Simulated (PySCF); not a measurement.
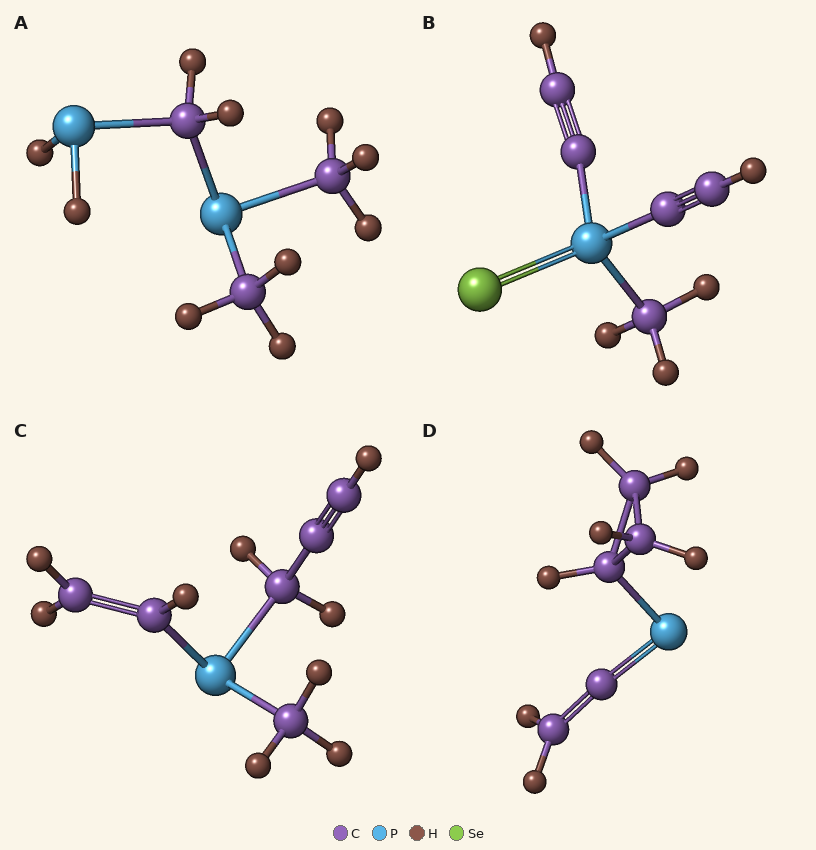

The picture comes from a calculation with PySCF.

```xyz
13
charge 0, multiplicity 1
C     3.0830   -0.4255    0.7822
C     1.9861    0.2447    0.6148
P     0.6774    1.2132    0.4386
C    -0.5815   -0.0661   -0.0174
C    -1.9979    0.1272    0.4496
C    -1.6626    0.3114   -0.9923
H     3.7692   -0.6191   -0.0308
H     3.3598   -0.8468    1.7388
H    -0.2019   -1.0801   -0.0585
H    -2.5574   -0.7476    0.7462
H    -2.2269    1.0072    1.0334
H    -1.9881   -0.4348   -1.7018
H    -1.6636    1.3168   -1.3888
```

> Which panel shows the molecule in this file?

D. The file holds C5H7P, `C=C=PC1CC1`.

Run times: 4 timed runs behind this (inputs of 12 to 16 atoms) took 62 s to 3.4 min of wall time each, on one thread (processor not recorded).
